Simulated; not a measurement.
# BP (honeycomb multilayer): band gap by G0W0 on PBE

Wanted: the fundamental gap of BP (honeycomb multilayer) with a many-body correction, and what it costs.

Program: an electronic-structure code. Level of theory: PBE, then G0W0 on it, plane waves, PAW. Results are calculated unless marked as measured.

## Step 1: Starting point

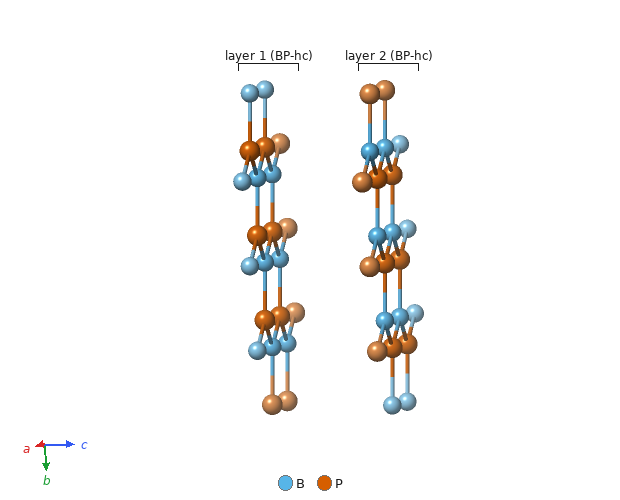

Start, viewed from the side, with the c axis across the page; boron blue, phosphorus orange. 2×3×1 cells are drawn. Some periodic images of atoms are drawn too.

The cell holds 4 atoms: 2 B and 2 P. Cell: a = 3.203 Å, b = 3.203 Å, c = 31.000 Å, α = 90.0°, β = 90.0°, γ = 120.0°. Regions: layer 1 (BP-hc), 2 atoms (1 B and 1 P); layer 2 (BP-hc), 2 atoms (1 B and 1 P). Vacuum lies along c.

As a file:

```cif
data_structure
_symmetry_space_group_name_H-M 'P 1'
_symmetry_Int_Tables_number 1
_cell_length_a 3.2029
_cell_length_b 3.2029
_cell_length_c 31.0000
_cell_angle_alpha 90.000
_cell_angle_beta 90.000
_cell_angle_gamma 120.000
_cell_volume 275.41
loop_
_atom_site_label
_atom_site_type_symbol
_atom_site_fract_x
_atom_site_fract_y
_atom_site_fract_z
_atom_site_occupancy
B1 B 0.33333 0.66667 0.43720 1
P2 P 0.66667 0.33333 0.43722 1
B3 B 0.66667 0.33333 0.56280 1
P4 P 0.33333 0.66667 0.56278 1
```

The structure was relaxed with PBE-D3(BJ). The runs that relaxed it are not among those shown. The default PAW set here is soft_2. Its files were made with PBE. The Coulomb interaction is cut off across the vacuum.

## Step 2: The PBE band structure

The cheap functional maps the bands first; the places of the edges decide which points the dearer methods must see.

This step: DFT, PBE, plane waves, PAW.

The input, input.yaml:

```yaml
crystal:
  lattice:
    - [3.2029207231, 0.0, 0.0]
    - [-1.6014603616, 2.7738107125, 0.0]
    - [0.0, 0.0, 31.0]
  atoms:
    - { symbol: B, position: [0.3333333333, 0.6666666667, 0.4371964119] }
    - { symbol: P, position: [0.6666666667, 0.3333333333, 0.4372224637] }
    - { symbol: B, position: [0.6666666667, 0.3333333333, 0.5628035881] }
    - { symbol: P, position: [0.3333333333, 0.6666666667, 0.5627775363] }
  periodic: [true, true, false]
kpoints:
  mp_grid: { grid: [9, 9, 1] }
  band_path:
    path:
      - [0, 0, 0]
      - [0.5, 0, 0]
      - [0.3333333333333, 0.3333333333333, 0]
      - [0, 0, 0]
    npoints: 10
hamiltonian:
  xc: pbe
scf:
  occupations: { method: fermi_dirac, width: 0.02 }
  n_extra_bands: 5
output:
  eigenvalues: true
  write_density: true
  write_potential: true
  elf: true
  volumetric_format: npy
```

Command:

```
$ dft run input.yaml --threads 4 --pin off --max-ram 17510MiB --backend cpu --events-out ev --progress --plain --runs-dir out
```

Numbers of over 12 decimals in the logs are rounded to 6 here.

The program printed:

```text
scf.n_extra_bands = 5 over 8 filled bands (N_el = 16.0): the run solves 13 bands
Engine: dft, aarch64-unknown-linux-gnu
Pseudopotentials: kind: paw
Pseudopotential: B, paw, valence charge 3, recommended cutoff 420 eV (normal), B.paw
Pseudopotential: P, paw, valence charge 5, recommended cutoff 420 eV (normal), P.paw
Functional definition: PBE
  parameter kappa = 0.804
  parameter beta = 0.066725
  exchange = pbe_x(kappa = kappa, mu = beta*pi^2/3)
  correlation = pbe_c(beta = beta)
Crystal: 4 atoms, lattice volume = 275.413 Å³
Basis set: ecut = 420 eV, 5455 PW (Γ)
Bands: 13, of which v1, the nominal top of the filled ones, is band 8 counted from 1 (7 counted from 0)
Symmetry: 12 space group operations
Space group: P-3m1 (ITA 164), of the structure as read, at distance tolerance 6.5e-5 Å
k-points: 12 of 81
Non-local potential: B, projectors of the file, l = 0: 2, l = 1: 2, l = 2: 1
Non-local potential: P, projectors of the file, l = 0: 2, l = 1: 2, l = 2: 2
PAW form: soft (Blöchl's): semilocal exchange-correlation on the pseudo side does not see the compensation charge
PAW one-centre angular grid: B, 110 points (default); XC on 64 Gauss nodes
PAW one-centre angular grid: P, 110 points (default); XC on 64 Gauss nodes
Initial density: superposition of atomic densities (neutral atoms: chi_scale 0, normalization atom), corrected by the library's trained network
Initial wavefunctions: pseudopotential atomic-orbital guess
Functional: x = pbe(κ = 0.804, μ = 0.219515), c = pbe(β = 0.066725)
SCF iter   1: F=—  HF=-1823.333377 eV  |F-HF|=—  |Δ(HF+E_count)|=         —  Δρ=1.27e-3  dr2=1.04e-2  ethr=1.77e-3  ⟨swp⟩=11.8  Hψ=1694  notcnv=0
preconditioner: auto → none  [insulator: Δε(μ)=1.114 eV  Ē_g=10.270 eV  σ=0.020 eV  W_gap=1.00  n_scr=16 (ndim 8)  ℏωp=9.0 eV  f_vac=0.723  D(μ)=0.00/eV (n_scr^D=0)  ε∞_Penn≈1.8]
SCF iter   2: F=—  HF=-1823.333487 eV  |F-HF|=—  |Δ(HF+E_count)|=   1.10e-4  Δρ=7.59e-4  dr2=5.75e-3  ethr=6.52e-5  ⟨swp⟩=4.8  Hψ=537  notcnv=0  defer=11
SCF iter   3: F=—  HF=-1823.332470 eV  |F-HF|=—  |Δ(HF+E_count)|=   1.02e-3  Δρ=3.36e-4  dr2=4.16e-4  ethr=3.60e-5  ⟨swp⟩=3.2  Hψ=274  notcnv=0  defer=11
SCF iter   4: F=—  HF=-1823.332648 eV  |F-HF|=—  |Δ(HF+E_count)|=   1.79e-4  Δρ=1.34e-4  dr2=3.32e-5  ethr=2.60e-6  ⟨swp⟩=3.8  Hψ=320  notcnv=0  defer=11
SCF iter   5: F=—  HF=-1823.332717 eV  |F-HF|=—  |Δ(HF+E_count)|=   6.86e-5  Δρ=2.70e-5  dr2=1.21e-6  ethr=2.07e-7  ⟨swp⟩=2.4  Hψ=285  notcnv=0  defer=11
SCF iter   6: F=—  HF=-1823.332723 eV  |F-HF|=—  |Δ(HF+E_count)|=   5.91e-6  Δρ=8.88e-6  dr2=3.29e-7  ethr=7.59e-9  ⟨swp⟩=3.1  Hψ=327  notcnv=0  defer=11
SCF iter   7: F=-1823.332723 eV  HF=-1823.332723 eV  |F-HF|=3.68e-8  |Δ(HF+E_count)|=   1.45e-7  Δρ=2.04e-6  dr2=1.71e-8  ethr=6.25e-10  ⟨swp⟩=11.2  Hψ=835  notcnv=0
SCF 1 converged in 7 iterations: F = -1823.332723 eV  dr2 = 1.71e-8
  greatest PAW one-centre occupation: 0.777 electrons in one spin orbital (limit 2), on the P atom at site 3 (counted from 0), in its partial waves of l = 0
NSCF: frozen V_eff on 31 k-points
WARN: The output density's exchange-correlation potential varies sharply where the density is thin. Do not read a vacuum level from v_tot or v_xc, or from such a field of the output density. On a cell that repeats whose density bears no net charge and no dipole along the vacuum's axis use v_es (v_loc + v_h of the components); under efield.dipole_correction with no amplitude use v_es + v_field, which holds any externa [...]
SCF converged after 7 iterations
Free energy (F): -1823.332723 eV
Harris-Foulkes:  -1823.332723 eV  (|F-HF|=3.68e-8)
Internal energy: -1823.332723 eV  (E = F + TS)
E sigma→0 (E₀):  -1823.332723 eV
Fermi energy:    -4.704630 eV
--- Per-component energies (eV) ---
  E_band       = -178.873855
  E_kinetic    = 237.911362
  E_local      = -14475.783940  (includes V_loc(G=0)·N_el)
  E_nonlocal   = 92.067168
  E_hartree    = 7091.988831
  E_xc         = -186.395624
  E_vxc        = -196.349289  (∫ρ·V_xc dr)
  E_paw        = -1296.234257  (= ΣΔE_a)
  E_vpaw       = -20.688180  (= ΣTr[D̂ρ^β])
  E_aug_tail   = 0.000001  (compensation charges beyond the density's cutoff)
  E_ewald      = 6713.113737
  E_smearing   = -0.000000  (= −TS)
  E_closure    = -0.000000  (closes the sum)
  Σ components = -1823.332723   (vs F -1823.332723, Δ=0.00e0)
--- Band table (eV; the first three rows and the last of 12) ---
  k-point 0: bands = [... 4 lower, -6.8126, -6.8126, -6.7785, -6.7785, -1.4223 (-1.4224°), -0.6655, -0.4985, -0.4985, ... 1 higher]
  k-point 1: bands = [... 4 lower, -7.7257, -7.6769, -7.1609, -7.1235, -1.2367 (-1.2367°), -0.8342 (-0.8342°), -0.7317 (-0.7318°), -0.3972, ... 1 higher]
  k-point 2: bands = [... 4 lower, -8.9579, -8.0560, -7.8500, -7.8078, -1.4968, -1.3724, -0.4527 (-0.4528°), 0.2345, ... 1 higher]
  k-point 11: bands = [... 4 lower, -11.4886, -11.4025, -5.2756, -5.2756, -4.1287, -4.1287, 0.5594, 1.9124, ... 1 higher]
  ° read free of the cell's end (the report's vacuum.weakly_bound_levels)
```

Elapsed: 1.9 s, on 4 threads of Arm Neoverse V2, shared host; peak memory 0.51 GiB.

Numbers from this step:

```yaml
filled_bands: 8
gap: 0.8759 eV
valence_top_at: k = (0.350, 0.300, 0.000)
conduction_bottom_at: k = (0.367, 0.267, 0.000)
least_direct_gap: 0.8881 eV
cell_height: 31 Å
thickness_between_outer_atoms: 3.894 Å
ionisation_potential_top_face: 5.149 eV
electron_affinity_top_face: 4.273 eV
```

The gap is indirect, with the least direct gap 0.012 eV higher.

Electronic bands along the path, in eV, zero at the top of the highest nominally filled band; v1 is the highest filled band, c1 the lowest empty one:

| point | v4 | v3 | v2 | v1 | c1 | c2 | c3 | c4 |
| --- | --- | --- | --- | --- | --- | --- | --- | --- |
| Γ | -1.66 | -1.66 | -1.63 | -1.63 | 3.73 | 4.48 | 4.65 | 4.65 |
| M | -3.67 | -3.62 | -1.43 | -0.69 | 1.06 | 1.89 | 2.79 | 2.96 |
| K | -6.34 | -6.25 | -0.13 | -0.13 | 1.02 | 1.02 | 5.71 | 7.06 |
| Γ | -1.66 | -1.66 | -1.63 | -1.63 | 3.73 | 4.48 | 4.65 | 4.65 |

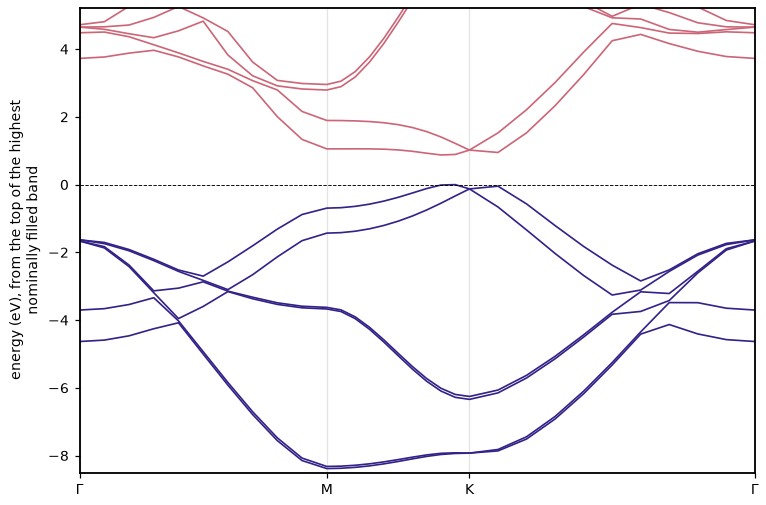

Electronic bands along the path; lines of filled and empty bands in two colours.

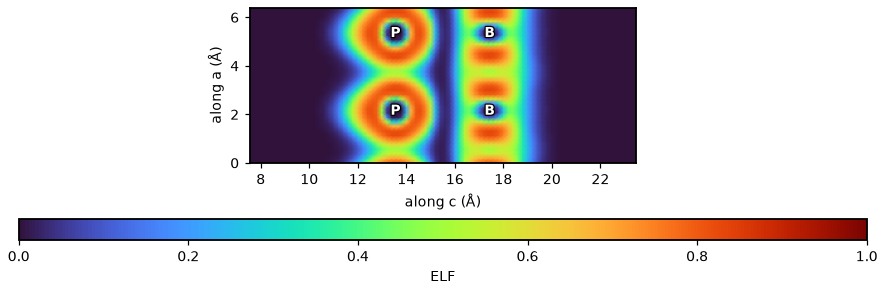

ELF in the ca plane at fractional y = 0.333, with atoms of P and B within 0.2 Å of it. It is the smooth field of the valence electrons, not physical close to the nuclei. The far vacuum is left out of the map.

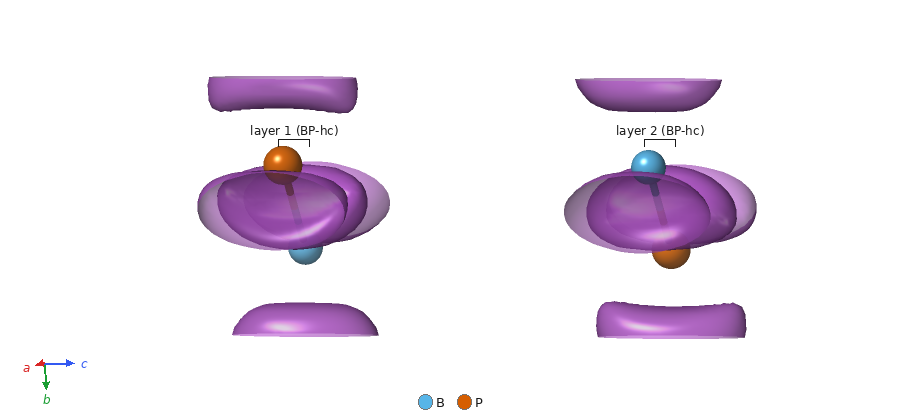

Surface of ELF = 0.85.

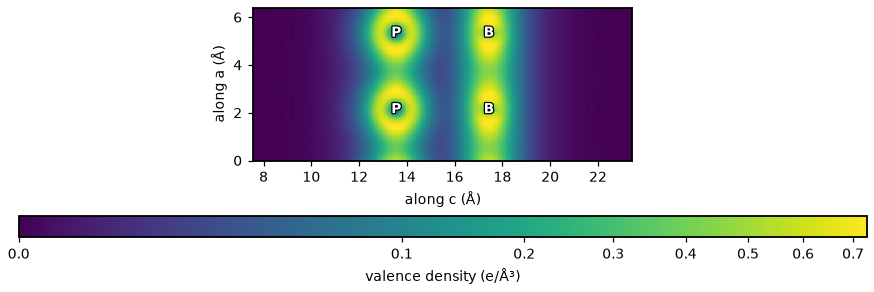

Valence density in the ca plane at fractional y = 0.333, with atoms of P and B within 0.2 Å of it. It is the smooth field of the valence electrons, not physical close to the nuclei. The colour scale is stretched toward low values. The far vacuum is left out of the map.

## Step 3: The quasiparticle correction

Now the one-shot GW correction: screening in the RPA, then the self-energy of the levels asked for.

This step: G0W0 on PBE, plane waves, PAW.

input.yaml, the sections that differ from step 2:

```yaml
kpoints:
  mp_grid: { grid: [6, 6, 1] }
scf:
  occupations: { method: fixed }
  convergence: { dr2_threshold: 1.0e-10 }
gw:
  n_empty_bands: 327
  ecut_chi: 65.0
  qp_bands: [v2, c2]
  qp_kpoints: band_edges
  screening: { model: contour_deformation }
# crystal, hamiltonian: as in step 2
# output: removed
```

The program printed:

```text
[...]
Crystal: 4 atoms, lattice volume = 275.413 Å³
Basis set: ecut = 420 eV, 5455 PW (Γ)
Bands: 12, of which v1, the nominal top of the filled ones, is band 8 counted from 1 (7 counted from 0)
[... 1 set-up line as in the run before ...]
[...]
k-points: 7 of 36
[...]
SCF iter   1: F=—  HF=-1823.326083 eV  |F-HF|=—  |Δ(HF+E_count)|=         —  Δρ=1.24e-3  dr2=9.37e-3  ethr=1.77e-3  ⟨swp⟩=8.0  Hψ=688  notcnv=0  defer=11
[...]
SCF iter   8: F=-1823.325831 eV  HF=-1823.325831 eV  |F-HF|=1.13e-9  |Δ(HF+E_count)|=   3.44e-8  Δρ=1.85e-7  dr2=6.58e-11  ethr=1.00e-12  ⟨swp⟩=12.6  Hψ=838  notcnv=0
SCF 1 converged in 8 iterations: F = -1823.325831 eV  dr2 = 6.58e-11
[...]
NSCF: frozen V_eff on 7 k-points
G₀W₀ screening: q 1/7
[... further progress lines ...]
SCF converged after 8 iterations
Free energy (F): -1823.325831 eV
[...]
Internal energy: -1823.325831 eV  (E = F + TS)
E sigma→0 (E₀):  -1823.325831 eV
Fermi energy:    -5.269146 eV
[...]
--- Band table (eV; the first three rows and the last of 7) ---
  k-point 0: bands = [... 4 lower, -6.8072, -6.8072, -6.7732, -6.7732, -1.4191 (-1.4192°), -0.6628, -0.4934, -0.4934]
  k-point 1: bands = [... 4 lower, -8.5628, -8.3933, -7.4914, -7.4515, -1.2181 (-1.2181°), -1.0917 (-1.0916°), -0.7755, -0.1126]
  k-point 2: bands = [... 4 lower, -8.4438, -8.3985, -7.9735, -7.1117, -2.0396, -1.9479, -1.8675, -1.2302]
  k-point 6: bands = [... 4 lower, -11.4833, -11.3973, -5.2691, -5.2691, -4.1230, -4.1230, 0.5666, 1.9162]
  ° read free of the cell's end (the report's vacuum.weakly_bound_levels)
--- G₀W₀: contour deformation, 6 samples at zero and on the imaginary axis and 1 off it, 36 q-points, 327 empty bands' worth ---
  eigenvalues of the whole cell's RPA ε∞ on this k-mesh (on a slab, of 1 + 4πα/V) = 1.1861, 4.8918, 4.8918; static W/v taken at q = 0 is 0.406496
  bands read: the sum over 335 bands ends inside a degenerate multiplet in 1 slot, whose members it reads at an even weight; the widest, k=6: bands 335 to 336 (counted from 1) at 1/2 each
  gw.qp_kpoints: band_edges: 5 of 7 stored k-points solved, in 2 passes; an edge of the gap read off the rows below is read off those points alone
    valence top: of the k-points left out ik 2 came nearest to being solved in a further pass, in band 8 (counted from 1, as in the quasiparticle table): it holds the edge there only if its correction is more favourable than any solved in that band by at least 1.843 eV; those differ by 0.069 eV
    conduction bottom: of the k-points left out ik 2 came nearest to being solved in a further pass, in band 10 (counted from 1, as in the quasiparticle table): it holds the edge there only if its correction is more favourable than any solved in that band by at least 1.833 eV; those differ by 0.635 eV
    ik  band        ε_KS         Σx   Σc(E_QP)       V_xc       Z   E_QP_lin       E_QP  E_QP is
     0     7     -6.7732   -17.7991     2.3555   -15.1861  0.6736    -7.0363    -7.0307  root
     0     8     -6.7732   -17.7991     2.3555   -15.1861  0.6736    -7.0363    -7.0307  root
     0     9     -1.4191    -2.4150    -2.9080    -5.3521  0.7465    -1.3901    -1.3901  root
     0    10     -0.6628    -1.2559    -2.1058    -3.3482  0.7607    -0.6762    -0.6762  root
     1     7     -7.4914   -17.7553     2.5724   -14.8975  0.6619    -7.7847    -7.7767  root
     1     8     -7.4515   -17.7846     2.5567   -14.9458  0.6635    -7.7413    -7.7337  root
     1     9     -1.2181    -6.7142    -4.3393   -11.6253  0.6798    -0.6100    -0.6463  root
     1    10     -1.0917    -7.3435    -4.5443   -12.5090  0.6698    -0.4217    -0.4705  root
     3     7     -6.5744   -13.5510     1.5598   -11.7045  0.6330    -6.8819    -6.8611  root
     3     8     -5.8366   -13.9358     1.1963   -12.4693  0.6651    -6.1128    -6.1067  root
     3     9     -4.0872    -6.9331    -3.2796   -10.5186  0.6880    -3.7739    -3.7813  root
     3    10     -3.2493    -7.4510    -3.6462   -11.4270  0.6283    -2.9042    -2.9195  root
     5     7     -6.7744   -13.3644     1.6207   -11.4739  0.6109    -7.0662    -7.0443  root
     5     8     -5.9857   -13.6614     1.1314   -12.2623  0.6633    -6.2594    -6.2533  root
     5     9     -3.4667    -7.3886    -3.4737   -11.2136  0.6744    -3.1039    -3.1155  root
     5    10     -2.7314    -7.7292    -3.9205   -11.9975  0.6275    -2.3478    -2.3836  root
     6     7     -5.2691   -13.1059     0.5248   -12.3679  0.6750    -5.4856    -5.4823  root
     6     8     -5.2691   -13.1059     0.5248   -12.3679  0.6750    -5.4856    -5.4823  root
     6     9     -4.1230    -8.1792    -2.9884   -11.4959  0.6764    -3.7860    -3.7947  root
     6    10     -4.1230    -8.1792    -2.9884   -11.4959  0.6764    -3.7860    -3.7947  root
```

Run time: 41 s. Hardware: 4 threads; peak memory 1.7 GiB; 2.6 min of CPU time.

Numbers from this step:

| Item | Value |
| --- | --- |
| bands summed | 335 |
| plane waves in the screening matrix | 329 |
| q-points in the mesh | 36 |
| G0W0 gap on the mesh | 1.688 eV |
| k of the valence top | 0.3333, 0.3333, 0 |
| k of the conduction bottom | 0.3333, 0.3333, 0 |
| starting gap on the mesh | 1.146 eV |
| Z at the valence top | 0.6750 |
| Z at the conduction bottom | 0.6764 |
| least direct G0W0 gap on the computed points | 1.688 eV |

The gap on the mesh goes from 1.15 eV to 1.69 eV, a correction of +0.54 eV. Between the two edge states, bare exchange in place of the xc potential would open the gap by 4.05 eV, and correlation takes back 3.51 eV. The start differs from the 0.88 eV found before because this mesh misses an edge.

Limits: finite bands, cutoff and mesh; coarse mesh for a sheet. v1 is the top filled band, c1 the lowest empty one. The levels before and after the correction (eV, zero at the valence-band top of each column):

|  | conduction bottom | valence top |
| --- | --- | --- |
| Kohn-Sham | 1.15 | 0.00 |
| G0W0 | 1.69 | 0.00 |

|  | level | occupation | energy (eV) |
| --- | --- | --- | --- |
| Kohn-Sham | (0.333 0.333 0) v2-v1 | 2 | 0.000 |
| Kohn-Sham | (0.333 0.333 0) c1-c2 | 0 | 1.146 |
| G0W0 | (0.333 0.333 0) v2-v1 | 2 | 0.000 |
| G0W0 | (0.333 0.333 0) c1-c2 | 0 | 1.688 |

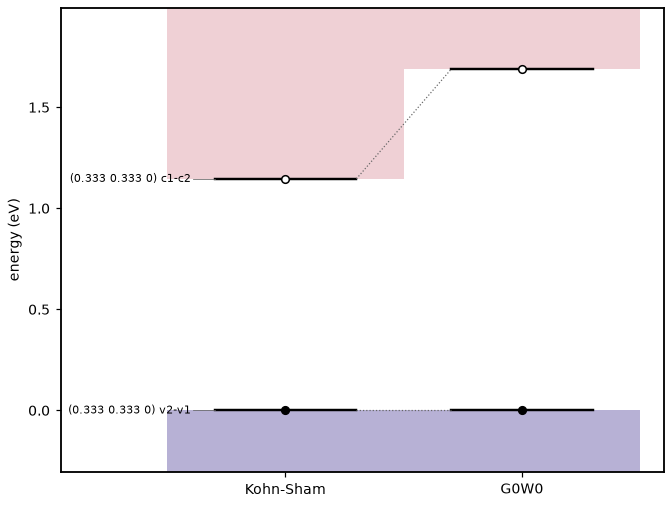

Levels before and after the correction. Shaded: valence and conduction bands. Filled marks are occupied levels, open marks empty ones.

The parts of the quasiparticle energy at the two band edges (eV; QP = start + Σx + Σc − Vxc):

| run | edge | start | Σx | Σc | Vxc | Z | QP |
| --- | --- | --- | --- | --- | --- | --- | --- |
| G0W0 | valence top | -5.27 | -13.11 | 0.52 | -12.37 | 0.68 | -5.48 |
| G0W0 | conduction bottom | -4.12 | -8.18 | -2.99 | -11.50 | 0.68 | -3.79 |

## Step 4: What came out

| Quantity | Value |
| --- | --- |
| PBE gap | 0.88 eV, indirect (only 12 meV under the direct gap) |
| G0W0 gap on the mesh | 1.69 eV, from k = (0.333, 0.333, 0.000) to k = (0.333, 0.333, 0.000) |
| GW settings | 6×6×1 mesh, 327 empty bands, screening to 65 eV |
| known limits | not at the basis limit; coarse mesh for a sheet |

What this shows: The starting gap on the GW mesh lies 0.27 eV above that of the first step, which used other files or more points, so the gap over the zone is lower by roughly that much. G0W0 changes the gap by +0.54 eV, from 1.15 eV to 1.69 eV on the mesh: the valence edge shifts by −0.21 eV and the conduction edge by +0.33 eV on the run's own scale; in a sheet such absolute shifts are far from their band limit. Z is 0.68 and 0.68 at the edges. The GW step took 41 s, about 22 times the 1.9 s of the PBE step. Bands and cutoff are finite, so the gap is not at the basis limit. The miss can reach some tenths of an eV and take either sign; the mesh is an error of its own. The mesh in the plane is coarse for a sheet; gap and any exciton binding can still move on denser ones.

[Paths, hosts, dates, memory and timing lines, banners, echoed tables and standing remarks are left out of the program output.]

[Logs are printed without paths, hosts, clocks, repeated set-up lines and the standing remarks that a program may print on its own settings, such as how far it seeks lower states.]

[Runs of the session that timed out or met a known fault of the program may be left out.]

[Cells called generated may have been cut or substituted from an entry of the Crystallography Open Database or the Materials Project.]

[Hosts, paths, dates, database ids (printed as entryN), source tags and the programs' standing remarks are cut or masked in the printed files.]
